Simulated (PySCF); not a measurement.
**Energy and gradient calculation, with input and output: C2H4OZn**

System: C2H4OZn.
Method: HF/3-21G, RHF (PySCF 2.14.0).

The geometry comes from this level: GFN2-xTB. Figures and captions count atoms from 1; the log counts them from 0 in places.

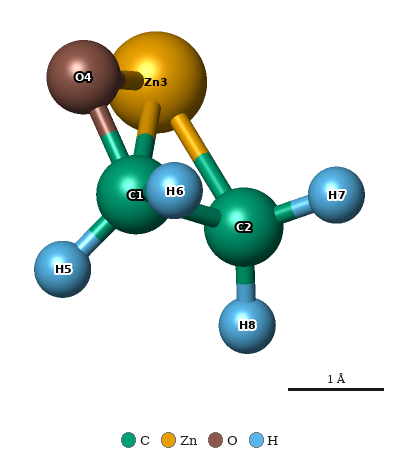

Figure 1. The structure (ball-and-stick view, seen at a tilt; atoms are numbered from 1 in the order of the input). Sticks mark near contacts. Bond lengths as drawn: C–C 1.52 Å, C–H 1.09 to 1.10 Å, C–O 1.38 Å, C–Zn 2.04 to 2.30 Å and O–Zn 1.85 Å.

**Summary**

| quantity | value |
| --- | --- |
| outcome | converged |
| total energy | −1920.998368 hartree |
| basis functions | 62 |
| largest force | 3.401 eV/Å |
| HOMO | −8.78 eV |
| LUMO | −0.20 eV |
| dipole moment | 4.49 D |
| hardware | 1 thread of Intel Xeon @ 2.50GHz (Skylake/Cascade Lake), 189 GiB of memory available, shared host |
| wall time | 6.9 s |
| peak memory | 0.13 GiB |

**Input file (run.py)**
```python
import pyscf.grad
from pyscf import gto

mol = gto.Mole()
mol.atom = '''
C      0.223139     1.265606    -0.240997
C     -0.417800    -1.269953     0.962608
Zn    -0.258968    -2.228800    -2.776593
O      1.111669     0.990179    -2.678517
H     -1.442126     2.513657    -0.199782
H      1.735279     2.159428     0.866232
H      1.163410    -2.134540     1.949593
H     -2.114585    -1.295596     2.117457
'''
mol.max_memory = 1860
mol.spin = 0
mol.verbose = 4
mol.unit = 'bohr'
mol.basis = '3-21g'
mol.build()

mf = mol.RHF()
mf.conv_tol = 1e-10
mf.kernel()
if not mf.converged:
    mf = mf.newton().run(mf.mo_coeff, mf.mo_occ)

e_final = mf.e_tot
print('E(%s) = %.9f' % ('HF', e_final))
grad = mf.Gradients().kernel()
dip = mf.dip_moment()
pop, q = mf.mulliken_pop()
```

Launched with:
```bash
OMP_NUM_THREADS=1 python run.py
```

**Output**
```
PySCF version 2.14.0

[INPUT] num. atoms = 8
[INPUT] num. electrons = 54
[INPUT] charge = 0
[INPUT] spin (= nelec alpha-beta = 2S) = 0
[INPUT] symmetry False subgroup None
[INPUT] Mole.unit = bohr
[INPUT] Symbol           X                Y                Z      unit          X                Y                Z       unit  Magmom
[INPUT]  1 C      0.118080073667   0.669729853204  -0.127530120300 AA    0.223139000000   1.265606000000  -0.240997000000 Bohr   0.0
[INPUT]  2 C     -0.221090238722  -0.672030186539   0.509390216649 AA   -0.417800000000  -1.269953000000   0.962608000000 Bohr   0.0
[INPUT]  3 Zn    -0.137039963958  -1.179430167698  -1.469309739600 AA   -0.258968000000  -2.228800000000  -2.776593000000 Bohr   0.0
[INPUT]  4 O      0.588269900886   0.523980161532  -1.417410155462 AA    1.111669000000   0.990179000000  -2.678517000000 Bohr   0.0
[INPUT]  5 H     -0.763140214475   1.330170000470  -0.105720081552 AA   -1.442126000000   2.513657000000  -0.199782000000 Bohr   0.0
[INPUT]  6 H      0.918270101388   1.142720086223   0.458390233770 AA    1.735279000000   2.159428000000   0.866232000000 Bohr   0.0
[INPUT]  7 H      0.615650058956  -1.129549923797   1.031680186169 AA    1.163410000000  -2.134540000000   1.949593000000 Bohr   0.0
[INPUT]  8 H     -1.118990192553  -0.685599877759   1.120509989503 AA   -2.114585000000  -1.295596000000   2.117457000000 Bohr   0.0

nuclear repulsion = 245.900970341853
number of shells = 34
number of NR pGTOs = 111
number of NR cGTOs = 62
basis = 3-21g
ecp = {}

******** <class 'pyscf.scf.hf.RHF'> ********
method = RHF
initial guess = minao
damping factor = 0
level_shift factor = 0
DIIS = <class 'pyscf.scf.diis.CDIIS'>
diis_start_cycle = 1
diis_space = 8
diis_damp = 0
SCF conv_tol = 1e-10
SCF conv_tol_grad = None
SCF max_cycles = 50
direct_scf = True
direct_scf_tol = 1e-13
Set gradient conv threshold to 1e-05
Initial guess from minao.
init E= -1920.15291326135
  HOMO = -0.305239458081964  LUMO = -0.105815525344905  gap/eV = 5.42660
cycle= 1 E= -1920.86578315217  delta_E= -0.713  |g|= 0.739  |ddm|= 2.63
  HOMO = -0.220521643945899  LUMO = -0.00583982881637191  gap/eV = 5.84179
cycle= 2 E= -1920.93273102399  delta_E= -0.0669  |g|= 0.593  |ddm|=  1.3
  HOMO = -0.318623057547422  LUMO = -0.00471090064808077  gap/eV = 8.54198
cycle= 3 E= -1920.99624472954  delta_E= -0.0635  |g|= 0.0541  |ddm|= 0.624
  HOMO = -0.322104264881011  LUMO = -0.00672126559264274  gap/eV = 8.58201
cycle= 4 E= -1920.99803426349  delta_E= -0.00179  |g|= 0.0237  |ddm|= 0.128
  HOMO = -0.322834615248861  LUMO = -0.00661235589378339  gap/eV = 8.60485
cycle= 5 E= -1920.99829080071  delta_E= -0.000257  |g|= 0.00804  |ddm|= 0.045
  HOMO = -0.322499523108549  LUMO = -0.00682531513760498  gap/eV = 8.58993
cycle= 6 E= -1920.99835504138  delta_E= -6.42e-05  |g|= 0.00287  |ddm|= 0.0265
  HOMO = -0.322646116415467  LUMO = -0.00710095027067581  gap/eV = 8.58642
cycle= 7 E= -1920.99836525759  delta_E= -1.02e-05  |g|= 0.0014  |ddm|= 0.00951
  HOMO = -0.322727946783851  LUMO = -0.00721430081115759  gap/eV = 8.58556
cycle= 8 E= -1920.99836759763  delta_E= -2.34e-06  |g|= 0.000493  |ddm|= 0.00461
  HOMO = -0.322728594206759  LUMO = -0.00721438851559864  gap/eV = 8.58558
cycle= 9 E= -1920.99836802091  delta_E= -4.23e-07  |g|= 0.000135  |ddm|= 0.00229
  HOMO = -0.322738866080663  LUMO = -0.00722381886682211  gap/eV = 8.58560
cycle= 10 E= -1920.99836805566  delta_E= -3.47e-08  |g|= 3.58e-05  |ddm|= 0.000703
  HOMO = -0.322738327158857  LUMO = -0.00721961365513213  gap/eV = 8.58570
cycle= 11 E= -1920.99836805771  delta_E= -2.05e-09  |g|= 8.82e-06  |ddm|= 0.000159
  HOMO = -0.322737495906453  LUMO = -0.00721938347977691  gap/eV = 8.58569
cycle= 12 E= -1920.9983680578  delta_E= -9.64e-11  |g|= 3.69e-06  |ddm|= 3.87e-05
  HOMO = -0.322738282592391  LUMO = -0.00721933694931032  gap/eV = 8.58571
```

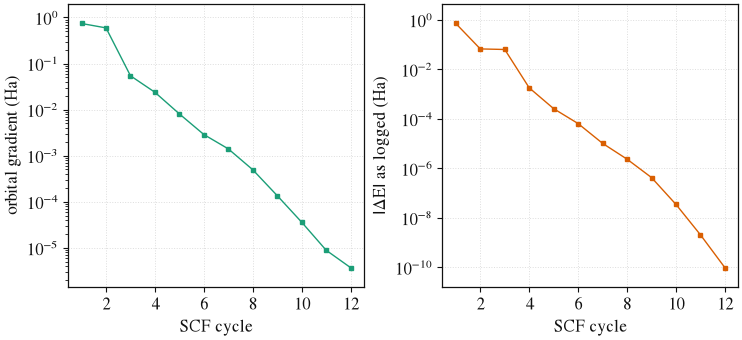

Figure 2. Convergence of the self-consistent field: orbital gradient and size of the energy change against the SCF cycle. The residual falls at every step.

```
Extra cycle  E= -1920.99836805781  delta_E= -6.37e-12  |g|= 1.81e-06  |ddm|= 6.69e-06
converged SCF energy = -1920.99836805781
E(HF) = -1920.998368058

******** <class 'pyscf.grad.rhf.Gradients'> for <class 'pyscf.scf.hf.RHF'> ********
unit = Eh/Bohr
--------------- RHF gradients ---------------
         x                y                z
0 C     0.0007818933    -0.0369423303    -0.0440187378
1 C     0.0131448218     0.0273732076     0.0040394122
2 Zn    -0.0061152831    -0.0183199222    -0.0190690993
3 O    -0.0090307657     0.0240504037     0.0609494485
4 H    -0.0062656267     0.0061605533    -0.0049871656
5 H     0.0098727581    -0.0008063455    -0.0021261399
6 H     0.0037559594    -0.0031193615     0.0012465471
7 H    -0.0061437572     0.0016037949     0.0039657346
----------------------------------------------
Dipole moment(X, Y, Z, Debye): -1.52387, -3.98766, -1.38698
 ** Mulliken pop  **
pop of  0 C 1s            1.98829
pop of  0 C 2s            0.36289
pop of  0 C 3s            0.97720
pop of  0 C 2px           0.55542
pop of  0 C 2py           0.52951
pop of  0 C 2pz           0.48691
pop of  0 C 3px           0.52187
pop of  0 C 3py           0.38839
pop of  0 C 3pz           0.26351
pop of  1 C 1s            1.98864
pop of  1 C 2s            0.34971
pop of  1 C 3s            1.15954
pop of  1 C 2px           0.53956
pop of  1 C 2py           0.48272
pop of  1 C 2pz           0.51960
pop of  1 C 3px           0.59116
pop of  1 C 3py           0.44787
pop of  1 C 3pz           0.68016
pop of  2 Zn 1s           1.99988
pop of  2 Zn 2s           1.99883
pop of  2 Zn 3s           1.99556
pop of  2 Zn 4s           0.65728
pop of  2 Zn 5s           0.21062
pop of  2 Zn 2px          1.99925
pop of  2 Zn 2py          1.99926
pop of  2 Zn 2pz          1.99924
pop of  2 Zn 3px          1.98931
pop of  2 Zn 3py          1.99044
pop of  2 Zn 3pz          1.98998
pop of  2 Zn 4px          0.12962
pop of  2 Zn 4py          0.17508
pop of  2 Zn 4pz          0.14034
pop of  2 Zn 5px          0.02582
pop of  2 Zn 5py          0.03699
pop of  2 Zn 5pz          0.01673
pop of  2 Zn 3dxy         1.01549
pop of  2 Zn 3dyz         1.01633
pop of  2 Zn 3dz^2        0.99774
pop of  2 Zn 3dxz         1.02214
pop of  2 Zn 3dx2-y2      1.01465
pop of  2 Zn 4dxy         0.96330
pop of  2 Zn 4dyz         0.96459
pop of  2 Zn 4dz^2        0.95428
pop of  2 Zn 4dxz         0.96824
pop of  2 Zn 4dx2-y2      0.96319
pop of  3 O 1s            1.98608
pop of  3 O 2s            0.40896
pop of  3 O 3s            1.52888
pop of  3 O 2px           0.76110
pop of  3 O 2py           0.73176
pop of  3 O 2pz           0.57858
pop of  3 O 3px           1.00799
pop of  3 O 3py           0.96721
pop of  3 O 3pz           0.77373
pop of  4 H 1s            0.48346
pop of  4 H 2s            0.34231
pop of  5 H 1s            0.47739
pop of  5 H 2s            0.32774
pop of  6 H 1s            0.46489
pop of  6 H 2s            0.30677
pop of  7 H 1s            0.46521
pop of  7 H 2s            0.32078
 ** Mulliken atomic charges  **
charge of    0C =     -0.07400
charge of    1C =     -0.75898
charge of    2Zn =      0.76584
charge of    3O =     -0.74429
charge of    4H =      0.17422
charge of    5H =      0.19487
charge of    6H =      0.22834
charge of    7H =      0.21401
```

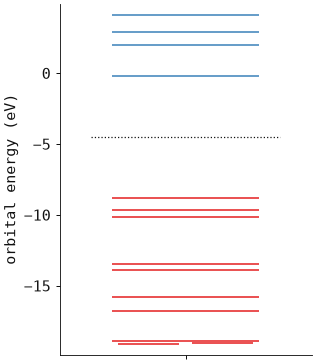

Figure 3. Orbital energies near the frontier; the dotted line parts filled from empty levels, and levels within 0.02 eV of each other stand side by side. Highest filled −8.78 eV, lowest empty −0.20 eV, 8.58 eV apart.
